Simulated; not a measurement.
# Simulated STM of Rh(110)-(2x1)-Te, shortbridge site

Aim: Tersoff-Hamann images and vacuum spectra of Rh(110)-(2x1)-Te, shortbridge site.

Calculated with an electronic-structure code; plane-wave DFT, PBEsol, built-in PAW, in the first sound run; inputs show where later runs differ.

### 1. The starting structure

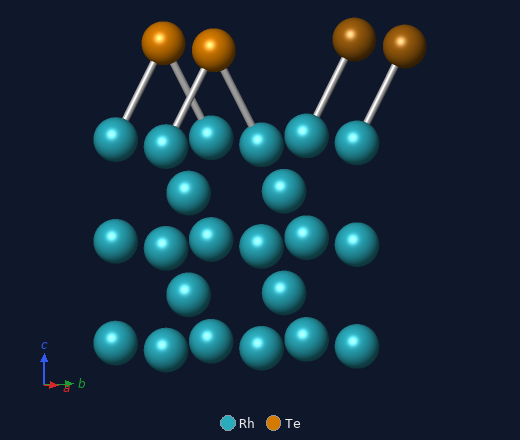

The starting structure, seen from the side, with the c axis up (rhodium blue, tellurium orange). Some periodic images of atoms are drawn too.

The cell holds 11 atoms: 10 Rh and 1 Te. Its edges and angles: a = 3.800 Å, b = 5.374 Å, c = 24.894 Å, α = 90.0°, β = 90.0°, γ = 90.0°. Vacuum lies along c.

### 2. Relaxing the slab

The structure is relaxed first, because levels and dipoles at a surface follow the positions of the outer atoms.

File input.yaml:

```yaml
crystal:
  lattice:
    - [3.8, 0.0, 0.0]
    - [0.0, 5.374011537, 0.0]
    - [0.0, 0.0, 24.8936543688]
  atoms:
    - { symbol: Rh, position: [0.0, 0.0, 0.3414524792] }
    - { symbol: Rh, position: [0.0, 0.5, 0.3414524792] }
    - { symbol: Rh, position: [0.5, 0.25, 0.3954221722] }
    - { symbol: Rh, position: [0.5, 0.75, 0.3954221722] }
    - { symbol: Rh, position: [0.0, 0.0, 0.4493918652] }
    - { symbol: Rh, position: [0.0, 0.5, 0.4493918652] }
    - { symbol: Rh, position: [0.5, 0.25, 0.5033615582] }
    - { symbol: Rh, position: [0.5, 0.75, 0.5033615582] }
    - { symbol: Rh, position: [0.0, 0.0, 0.5573312512] }
    - { symbol: Rh, position: [0.0, 0.5, 0.5573312512] }
    - { symbol: Te, position: [0.0, 0.25, 0.6585475208] }
kpoints:
  mp_grid: { grid: [7, 5, 1] }
hamiltonian:
  xc: pbesol
scf:
  occupations: { method: fermi_dirac, width: 0.1 }
  convergence: { dr2_threshold: 1.0e-08 }
efield:
  axis: 3
  dipole_correction: true
  ramp_position: 0.97
  ramp_width: 0.06
relax:
  f_tol: 0.015
  max_steps: 90
  constraints: [{ sites: [0, 1, 2, 3] }]
output:
  write_potential: true
  write_density: true
  volumetric_format: npy
```

On the command line:

```console
$ dft run input.yaml --threads 4 --pin off --max-ram 6144MiB --backend cpu --events-out ev --progress --plain --runs-dir out
```

Numbers of over 12 decimals in the logs are rounded to 6 here.

Log:

```text
Engine: dft, aarch64-unknown-linux-gnu
Pseudopotentials: kind: paw
Pseudopotential: Rh, paw, valence charge 17, recommended cutoff 420 eV (normal), Rh.paw
Pseudopotential: Te, paw, valence charge 16, recommended cutoff 420 eV (normal), Te.paw
Functional definition: PBEsol
  exchange = pbesol_x
  correlation = pbesol_c
Crystal: 11 atoms, lattice volume = 508.359 Å³
Basis set: ecut = 420 eV, 9859 PW (Γ), exchange–correlation on 54×72×360 points (8 copies of the dense FFT grid, shifted against one another)
Bands: 112, of which v1, the nominal top of the filled ones, is band 93 counted from 1 (92 counted from 0)
Symmetry: 4 space group operations
Space group: Pmm2 (ITA 25), of the structure as read, at distance tolerance 8.0e-5 Å
k-points: 12 of 35
Non-local potential: Rh, projectors of the file, l = 0: 3, l = 1: 2, l = 2: 2, l = 3: 1
Non-local potential: Te, projectors of the file, l = 0: 2, l = 1: 2, l = 2: 2, l = 3: 2
PAW form: soft (Blöchl's): semilocal exchange-correlation on the pseudo side does not see the compensation charge
PAW frozen core: Rh, regenerated for the run's functional, and the local potential with it (the file was generated under x = pbe(κ = 0.804, μ = 0.219515), c = pbe(β = 0.066725))
PAW frozen core: Te, regenerated for the run's functional, and the local potential with it (the file was generated under x = pbe(κ = 0.804, μ = 0.219515), c = pbe(β = 0.066725))
PAW one-centre angular grid: Rh, 590 points (default); XC on 64 Gauss nodes
PAW one-centre angular grid: Te, 590 points (default); XC on 64 Gauss nodes
Initial density: superposition of atomic densities (neutral atoms: chi_scale 0, normalization atom), corrected by the library's trained network
Initial wavefunctions: pseudopotential atomic-orbital guess
Functional: x = pbesol(κ = 0.804, μ = 0.123457), c = pbesol(β = 0.046)
SCF iter   1: F=—  HF=-70282.679921 eV  |F-HF|=—  |Δ(HF+E_count)|=         —  Δρ=1.00e-2  dr2=2.87e0  ethr=1.77e-3  p=-0.010 e·Å  D=-3.50e-3 V/Å  ΔV_dip=0.09 eV  dr2_dipole=9.73e-1  V_vac-E_F(+/−)=4.63/4.54 eV  ⟨swp⟩=8.0  Hψ=5793  notcnv=0  defer=13
efield: sawtooth ramp at fractional position 0.9700 (set: `efield.ramp_position`, or a place that a band, a saddle search or an elastic batch's reference lends), width 0.0600; the density the first Hamiltonian is built on has a dipole p = -0.010 e·Å; the dipole correction subtracts the counter field D = -3.50e-3 V/Å, which shifts the + side's vacuum level by +0.09 eV against the − side's; the planar-averaged density in the ramp window peaks in size at 2.0e-5 e/Å³
preconditioner: auto → LDOS  [metal: Δε(μ)=0.021 eV  Ē_g=5.267 eV  σ=0.100 eV  W_gap=0.05  n_scr=110 (ndim 8)  ℏωp=16.1 eV  f_vac=0.591  D(μ)=18.96/eV (n_scr^D=158)  β→1.0]
SCF iter   2: F=—  HF=-70282.589419 eV  |F-HF|=—  |Δ(HF+E_count)|=   9.05e-2  Δρ=6.00e-3  dr2=1.94e-1  ethr=1.54e-3  p=-0.024 e·Å  D=-8.41e-3 V/Å  ΔV_dip=0.21 eV  dr2_dipole=3.18e-2  V_vac-E_F(+/−)=5.03/4.82 eV  ⟨swp⟩=2.2  Hψ=1650  notcnv=0  defer=31
SCF iter   3: F=—  HF=-70282.568723 eV  |F-HF|=—  |Δ(HF+E_count)|=   2.07e-2  Δρ=1.49e-3  dr2=1.84e-2  ethr=1.04e-4  p=-0.021 e·Å  D=-7.56e-3 V/Å  ΔV_dip=0.19 eV  dr2_dipole=3.05e-3  V_vac-E_F(+/−)=4.99/4.80 eV  ⟨swp⟩=2.0  Hψ=2062  notcnv=0  defer=31
SCF iter   4: F=—  HF=-70282.567315 eV  |F-HF|=—  |Δ(HF+E_count)|=   1.41e-3  Δρ=3.53e-4  dr2=8.24e-4  ethr=9.91e-6  p=-0.021 e·Å  D=-7.36e-3 V/Å  ΔV_dip=0.18 eV  dr2_dipole=1.78e-5  V_vac-E_F(+/−)=5.01/4.83 eV  ⟨swp⟩=2.0  Hψ=1831  notcnv=0  defer=31
SCF iter   5: F=—  HF=-70282.567327 eV  |F-HF|=—  |Δ(HF+E_count)|=   1.25e-5  Δρ=1.46e-4  dr2=2.66e-4  ethr=4.43e-7  p=-0.020 e·Å  D=-7.10e-3 V/Å  ΔV_dip=0.18 eV  dr2_dipole=9.92e-8  V_vac-E_F(+/−)=5.02/4.84 eV  ⟨swp⟩=3.1  Hψ=2642  notcnv=0  defer=31
SCF iter   6: F=—  HF=-70282.567360 eV  |F-HF|=—  |Δ(HF+E_count)|=   3.26e-5  Δρ=9.61e-5  dr2=6.95e-5  ethr=1.43e-7  p=-0.019 e·Å  D=-6.90e-3 V/Å  ΔV_dip=0.17 eV  dr2_dipole=6.09e-8  V_vac-E_F(+/−)=5.02/4.85 eV  ⟨swp⟩=2.2  Hψ=1837  notcnv=0  defer=31
SCF iter   7: F=—  HF=-70282.567192 eV  |F-HF|=—  |Δ(HF+E_count)|=   1.68e-4  Δρ=2.28e-5  dr2=5.37e-6  ethr=3.74e-8  p=-0.019 e·Å  D=-6.75e-3 V/Å  ΔV_dip=0.17 eV  dr2_dipole=8.85e-9  V_vac-E_F(+/−)=5.03/4.86 eV  ⟨swp⟩=1.5  Hψ=1464  notcnv=0  defer=31
SCF iter   8: F=—  HF=-70282.566685 eV  |F-HF|=—  |Δ(HF+E_count)|=   5.07e-4  Δρ=6.74e-6  dr2=4.67e-7  ethr=2.89e-9  p=-0.019 e·Å  D=-6.67e-3 V/Å  ΔV_dip=0.17 eV  dr2_dipole=9.37e-9  V_vac-E_F(+/−)=5.03/4.86 eV  ⟨swp⟩=2.0  Hψ=1916  notcnv=0  defer=31
SCF iter   9: F=—  HF=-70282.566685 eV  |F-HF|=—  |Δ(HF+E_count)|=   2.28e-7  Δρ=2.65e-6  dr2=5.77e-8  ethr=2.51e-10  p=-0.019 e·Å  D=-6.65e-3 V/Å  ΔV_dip=0.17 eV  dr2_dipole=8.32e-10  V_vac-E_F(+/−)=5.03/4.86 eV  ⟨swp⟩=2.0  Hψ=1898  notcnv=0  defer=31
SCF iter  10: F=—  HF=-70282.566685 eV  |F-HF|=—  |Δ(HF+E_count)|=   3.11e-8  Δρ=1.24e-6  dr2=1.36e-8  ethr=5.38e-12  p=-0.019 e·Å  D=-6.63e-3 V/Å  ΔV_dip=0.17 eV  dr2_dipole=9.57e-12  V_vac-E_F(+/−)=5.03/4.86 eV  ⟨swp⟩=10.1  Hψ=9726  notcnv=0
SCF iter  11: F=-70282.566685 eV  HF=-70282.566685 eV  |F-HF|=1.64e-8  |Δ(HF+E_count)|=   3.32e-8  Δρ=4.91e-7  dr2=1.79e-9  ethr=5.38e-12  p=-0.019 e·Å  D=-6.62e-3 V/Å  ΔV_dip=0.16 eV  dr2_dipole=2.40e-11  V_vac-E_F(+/−)=5.03/4.86 eV  ⟨swp⟩=9.0  Hψ=8774  notcnv=0
SCF 1 converged in 11 iterations: F = -70282.566685 eV  dr2 = 1.79e-9
  greatest PAW one-centre occupation: 1.000 electrons in one spin orbital (limit 2), on the Rh atom at site 5 (counted from 0), in its partial waves of l = 0
relax step   1: F+E_penalty+E_count = -70282.56668548 eV  Δ(F+E_penalty+E_count) = +0.000e0 eV  max|allowed force component| = 2.627e0 eV/Å  Δτ_max = 0.0000 Å  (11 SCF iters, accepted)
Initial density: handed on by an earlier stage of this run
Initial wavefunctions: those handed on with the density
iter 1 solved again at ethr=9.67e-5 eV; its pass at ethr=3.10e-3 eV (dr2=1.80e-1 eV) is discarded
SCF iter   1: F=—  HF=-70283.068396 eV  |F-HF|=—  |Δ(HF+E_count)|=         —  Δρ=3.84e-3  dr2=1.72e-1  ethr=9.67e-5  p=-0.019 e·Å  D=-6.62e-3 V/Å  ΔV_dip=0.16 eV  dr2_dipole=2.61e-2  V_vac-E_F(+/−)=5.03/4.86 eV  ⟨swp⟩=2.0  Hψ=4671  notcnv=0  defer=26
[...]
SCF 3 converged in 10 iterations: F = -70283.320010 eV  dr2 = 3.03e-9
relax step   3: F+E_penalty+E_count = -70283.32001013 eV  Δ(F+E_penalty+E_count) = -2.683e-1 eV  max|allowed force component| = 4.225e-1 eV/Å  Δτ_max = 0.1980 Å  (10 SCF iters, accepted)
[...]
relax step   4: F+E_penalty+E_count = -70283.41417914 eV  Δ(F+E_penalty+E_count) = -9.417e-2 eV  max|allowed force component| = 1.772e-1 eV/Å  Δτ_max = 0.1948 Å  (10 SCF iters, accepted)
[...]
relax step   5: F+E_penalty+E_count = -70283.42025715 eV  Δ(F+E_penalty+E_count) = -6.078e-3 eV  max|allowed force component| = 1.535e-1 eV/Å  Δτ_max = 0.0305 Å  (9 SCF iters, accepted)
SCF iter   1: F=—  HF=-70283.423153 eV  |F-HF|=—  |Δ(HF+E_count)|=         —  Δρ=6.17e-4  dr2=7.28e-4  ethr=7.54e-6  p=0.010 e·Å  D=3.46e-3 V/Å  ΔV_dip=-0.09 eV  dr2_dipole=3.08e-7  V_vac-E_F(+/−)=4.67/4.76 eV  ⟨swp⟩=2.6  Hψ=2523  notcnv=0  defer=27
efield: sawtooth ramp at fractional position 0.9700 (set: `efield.ramp_position`, or a place that a band, a saddle search or an elastic batch's reference lends), width 0.0600; the density the first Hamiltonian is built on has a dipole p = 0.010 e·Å; the dipole correction subtracts the counter field D = 3.46e-3 V/Å, which shifts the + side's vacuum level by -0.09 eV against the − side's; the planar-averaged density in the ramp window peaks in size at 5.3e-6 e/Å³
preconditioner: auto → LDOS  [metal: Δε(μ)=0.024 eV  Ē_g=5.531 eV  σ=0.100 eV  W_gap=0.06  n_scr=110 (ndim 8)  ℏωp=16.1 eV  f_vac=0.607  D(μ)=17.34/eV (n_scr^D=140)  β→1.0]
SCF iter   2: F=—  HF=-70283.423089 eV  |F-HF|=—  |Δ(HF+E_count)|=   6.42e-5  Δρ=2.12e-4  dr2=1.93e-4  ethr=3.91e-7  p=0.010 e·Å  D=3.54e-3 V/Å  ΔV_dip=-0.09 eV  dr2_dipole=4.44e-6  V_vac-E_F(+/−)=4.67/4.76 eV  ⟨swp⟩=3.2  Hψ=3251  notcnv=0  defer=27
SCF iter   3: F=—  HF=-70283.423061 eV  |F-HF|=—  |Δ(HF+E_count)|=   2.87e-5  Δρ=9.00e-5  dr2=5.91e-5  ethr=1.04e-7  p=0.010 e·Å  D=3.47e-3 V/Å  ΔV_dip=-0.09 eV  dr2_dipole=2.76e-6  V_vac-E_F(+/−)=4.67/4.76 eV  ⟨swp⟩=2.2  Hψ=2237  notcnv=0  defer=27
SCF iter   4: F=—  HF=-70283.422904 eV  |F-HF|=—  |Δ(HF+E_count)|=   1.56e-4  Δρ=2.86e-5  dr2=4.12e-6  ethr=3.18e-8  p=0.010 e·Å  D=3.49e-3 V/Å  ΔV_dip=-0.09 eV  dr2_dipole=2.89e-7  V_vac-E_F(+/−)=4.67/4.76 eV  ⟨swp⟩=2.2  Hψ=1996  notcnv=0  defer=27
SCF iter   5: F=—  HF=-70283.422378 eV  |F-HF|=—  |Δ(HF+E_count)|=   5.26e-4  Δρ=9.41e-6  dr2=8.63e-7  ethr=2.21e-9  p=0.010 e·Å  D=3.49e-3 V/Å  ΔV_dip=-0.09 eV  dr2_dipole=2.89e-9  V_vac-E_F(+/−)=4.67/4.76 eV  ⟨swp⟩=2.9  Hψ=2307  notcnv=0  defer=27
SCF iter   6: F=—  HF=-70283.422379 eV  |F-HF|=—  |Δ(HF+E_count)|=   3.74e-7  Δρ=3.89e-6  dr2=1.49e-7  ethr=4.64e-10  p=0.010 e·Å  D=3.50e-3 V/Å  ΔV_dip=-0.09 eV  dr2_dipole=2.18e-10  V_vac-E_F(+/−)=4.67/4.76 eV  ⟨swp⟩=2.1  Hψ=1789  notcnv=0  defer=27
SCF iter   7: F=—  HF=-70283.422379 eV  |F-HF|=—  |Δ(HF+E_count)|=   2.10e-7  Δρ=1.36e-6  dr2=1.95e-8  ethr=8.03e-11  p=0.010 e·Å  D=3.50e-3 V/Å  ΔV_dip=-0.09 eV  dr2_dipole=1.28e-9  V_vac-E_F(+/−)=4.67/4.76 eV  ⟨swp⟩=2.2  Hψ=1933  notcnv=0  defer=27
SCF iter   8: F=-70283.422379 eV  HF=-70283.422379 eV  |F-HF|=1.20e-8  |Δ(HF+E_count)|=   2.53e-8  Δρ=4.68e-7  dr2=2.99e-9  ethr=5.38e-12  p=0.010 e·Å  D=3.50e-3 V/Å  ΔV_dip=-0.09 eV  dr2_dipole=3.65e-10  V_vac-E_F(+/−)=4.67/4.76 eV  ⟨swp⟩=9.3  Hψ=8963  notcnv=0
SCF 6 converged in 8 iterations: F = -70283.422379 eV  dr2 = 2.99e-9
relax step   6: F+E_penalty+E_count = -70283.42237885 eV  Δ(F+E_penalty+E_count) = -2.122e-3 eV  max|allowed force component| = 5.786e-3 eV/Å  Δτ_max = 0.0097 Å  (8 SCF iters, accepted)
NSCF: frozen V_eff on 12 k-points
the band table was solved once a step of the walk had ended and its energy, with any forces and stress, was formed, with the checks that follow a solve (7084 applications of the Hamiltonian). They found nothing against the state; the energy, forces and stress were not computed again (output.eigenvalues in the input reference)
WARN: The output density's exchange-correlation potential varies sharply where the density is thin. Do not read a vacuum level from v_tot or v_xc, or from such a field of the output density. On a cell that repeats whose density bears no net charge and no dipole along the vacuum's axis use v_es (v_loc + v_h of the components); under efield.dipole_correction with no amplitude use v_es + v_field, which holds any externa [...]
SCF converged after 8 iterations
Free energy (F): -70283.422379 eV
Harris-Foulkes:  -70283.422379 eV  (|F-HF|=1.20e-8)
Internal energy: -70282.845080 eV  (E = F + TS)
E sigma→0 (E₀):  -70283.133730 eV
Entropy (-TS):   -0.577298 eV (-52.482 meV/atom)
Fermi energy:    3.393669 eV
Dipole field:    D = 0.003514 V/Å  (p = 0.009873 e·Å, saw-weighted, corrected)
Work function:   Φ+ = 4.6726 eV   Φ− = 4.7601 eV
Levels:          The Fermi level and band energies are counted from a zero that moves with the ramp; work functions are not
--- Per-component energies (eV) ---
  E_band       = -4374.330455
  E_kinetic    = 5904.617160
  E_local      = -322256.263614  (includes V_loc(G=0)·N_el)
  E_nonlocal   = 3267.035029
  E_hartree    = 157341.556692
  E_xc         = -2318.989059
  E_vxc        = -2869.667830  (∫ρ·V_xc dr)
  E_paw        = -39827.508017  (= ΣΔE_a)
  E_vpaw       = -3103.766082  (= ΣTr[D̂ρ^β])
  E_aug_tail   = 0.007972  (compensation charges beyond the density's cutoff)
  E_efield     = 0.000017  (sawtooth field / dipole correction)
  E_vefield    = 0.584849  (∫n·V_field dr)
  E_ewald      = 127603.561927
  E_core_change = 3.136812  (= ΣΔE_core)
  E_smearing   = -0.577298  (= −TS)
  E_closure    = -0.000000  (closes the sum)
  Σ components = -70283.422379   (vs F -70283.422379, Δ=0.00e0)
--- Forces (eV/Å), atoms counted from 1 ---
  atom   1  Rh     0.00000000    -0.07596265     0.94775310
  atom   2  Rh     0.00000000     0.07596265     0.94775310
  atom   3  Rh     0.00000000     0.00000000    -0.96101615
  atom   4  Rh     0.00000000     0.00000000    -0.94532713
  atom   5  Rh     0.00000000    -0.00069759     0.00578645
  atom   6  Rh     0.00000000     0.00069759     0.00578645
  atom   7  Rh     0.00000000     0.00000000     0.00179156
  atom   8  Rh     0.00000000     0.00000000     0.00566998
  atom   9  Rh     0.00000000    -0.00356265    -0.00373173
  atom  10  Rh     0.00000000     0.00356265    -0.00373173
  atom  11  Te     0.00000000     0.00000000    -0.00075878
  max |Σ_I F_I| component: 2.49e-5 eV/Å
--- Band table (eV; the first three rows and the last of 12) ---
  k-point 0: bands = [... 89 lower, 3.2002, 3.3517, 3.4078, 3.5636, 3.7409, 3.7927, 3.9943, 4.0262, ... 15 higher]
  k-point 1: bands = [... 89 lower, 3.1330, 3.3787, 3.4231, 3.4934, 3.6573, 3.7131, 3.7802, 3.9735, ... 15 higher]
  k-point 2: bands = [... 89 lower, 2.9253, 2.9517, 2.9822, 3.2195, 3.3435, 3.4695, 3.5460, 3.6366, ... 15 higher]
  k-point 11: bands = [... 89 lower, 2.5599, 2.6815, 2.8628, 3.0613, 3.1707, 3.2706, 3.3349, 3.5246, ... 15 higher]
--- Relaxed structure (6 steps of the walk, 6 accepted, 0 SCFs on fresh bases) ---
  F+E_penalty+E_count = -70283.42237885 eV   max|allowed force component| = 5.786e-3 eV/Å
  atoms:
    - { symbol: Rh, position: [0.0, 0.0, 0.3414524792] }
    - { symbol: Rh, position: [0.0, 0.5, 0.3414524792] }
    - { symbol: Rh, position: [0.5, 0.25, 0.3954221722] }
    - { symbol: Rh, position: [0.5, 0.75, 0.3954221722] }
    - { symbol: Rh, position: [0, 0.00116178, 0.446992] }
    - { symbol: Rh, position: [0.0, 0.498838, 0.446992] }
    - { symbol: Rh, position: [0.5, 0.25, 0.502413] }
    - { symbol: Rh, position: [0.5, 0.75, 0.503797] }
    - { symbol: Rh, position: [0, -0.00839522, 0.552467] }
    - { symbol: Rh, position: [0, 0.508395, 0.552467] }
    - { symbol: Te, position: [0.0, 0.25, 0.635884] }
```

Run time: 2.3 min. Hardware: 4 threads of Arm Neoverse V1, shared host; peak memory 1.5 GiB.

The steps of the relaxation:

```csv
step,energy less that of the first step (eV),largest force component (eV/Å)
1,0.0000,2.6267
2,-0.4850,2.0123
3,-0.7533,0.4225
4,-0.8475,0.1772
5,-0.8536,0.1535
6,-0.8557,0.0058
```

The run keeps the 4 symmetry operations that it works with, so distortions that break them were not tested.

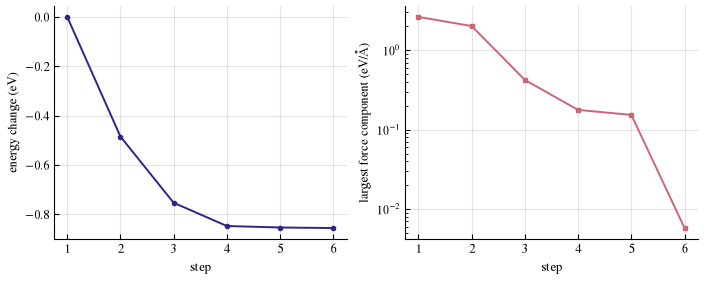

Energy and largest force along the relaxation.

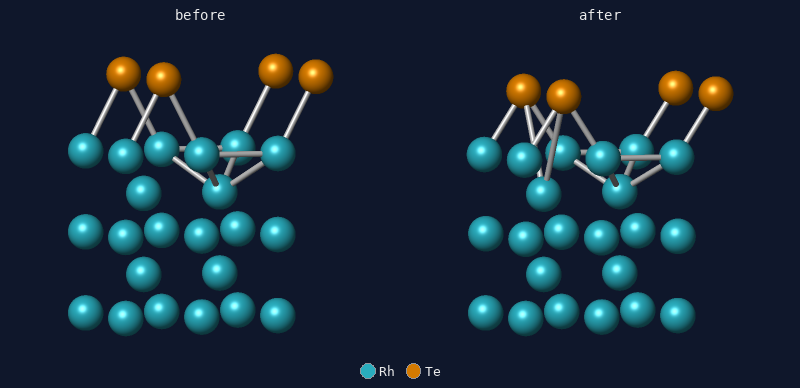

Before and after, at one scale.

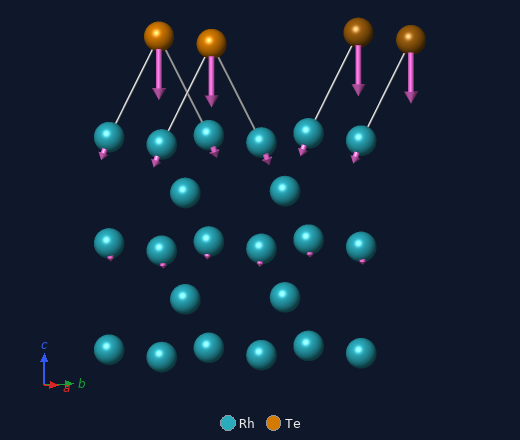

Displacements in the relaxation, exaggerated; the longest in the cell stands for 0.56 Å. Some periodic images of atoms are drawn too.

The atoms that moved most (Å):

```csv
atom,dx,dy,dz,length
Te11,0.000,0.000,-0.564,0.564
Rh10,0.000,0.045,-0.121,0.129
Rh9,0.000,-0.045,-0.121,0.129
Rh5,0.000,0.006,-0.060,0.060
Rh6,0.000,-0.006,-0.060,0.060
Rh7,0.000,0.000,-0.024,0.024
Rh8,0.000,0.000,0.011,0.011
```

Final coordinates:

```cif
data_structure
_symmetry_space_group_name_H-M 'P 1'
_symmetry_Int_Tables_number 1
_cell_length_a 3.8000
_cell_length_b 5.3740
_cell_length_c 24.8937
_cell_angle_alpha 90.000
_cell_angle_beta 90.000
_cell_angle_gamma 90.000
_cell_volume 508.36
loop_
_atom_site_label
_atom_site_type_symbol
_atom_site_fract_x
_atom_site_fract_y
_atom_site_fract_z
_atom_site_occupancy
Rh1 Rh 0.00000 0.00000 0.34145 1
Rh2 Rh 0.00000 0.50000 0.34145 1
Rh3 Rh 0.50000 0.25000 0.39542 1
Rh4 Rh 0.50000 0.75000 0.39542 1
Rh5 Rh 0.00000 0.00116 0.44699 1
Rh6 Rh 0.00000 0.49884 0.44699 1
Rh7 Rh 0.50000 0.25000 0.50241 1
Rh8 Rh 0.50000 0.75000 0.50380 1
Rh9 Rh 0.00000 0.99160 0.55247 1
Rh10 Rh 0.00000 0.50840 0.55247 1
Te11 Te 0.00000 0.25000 0.63588 1
```

Numbers from this step:

- energy at zero smearing: -70283.1337 eV
- work function, upper face: 4.673 eV
- work function, lower face: 4.760 eV
- dipole along the normal: 0.009873 e·Å
- step between the vacuum levels: -0.08748 eV

The relaxation took 6 steps and lowered the energy by 0.86 eV; the largest force on the free atoms ends at 0.0058 eV/Å.

The work function of the upper face is 4.67 eV.

(Continued in part 2 of 3.)

[Logs are printed without paths, hosts, clocks, repeated set-up lines and the standing remarks that a program may print on its own settings, such as how far it seeks lower states.]

[Hosts, paths, dates, database ids (printed as entryN), source tags and the programs' standing remarks are cut or masked in the printed files.]
